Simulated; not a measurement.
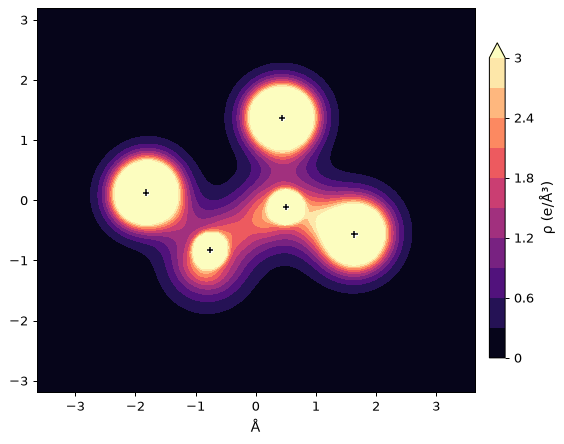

The total electron density on a plane through atoms (crosses mark nuclei in the plane).

Computed with isolated molecule in a Gaussian basis; Kohn-Sham density functional theory, functional PBE0.

Candidates:
A. C₂F₂O (charge −1, doublet)
B. CClF₂Sn (charge −1)
C. AlFGeH₅NO

Which candidate gave the map?

Candidate A: C₂F₂O on the molecular plane, which holds C, F and O. C–O (1.23 Å): ρ is about 3.2 e/Å³ halfway. C–F (1.43 Å): ρ is about 1.8 e/Å³ halfway, with its minimum of 1.4 e/Å³ about 0.5 Å from C.

Run times: 3 timed runs behind this (inputs of 5 to 10 atoms) needed 7.2 to 14 s of wall time each, on 2 threads of Arm Neoverse V1. The hosts were shared with other jobs. The program was a development build.
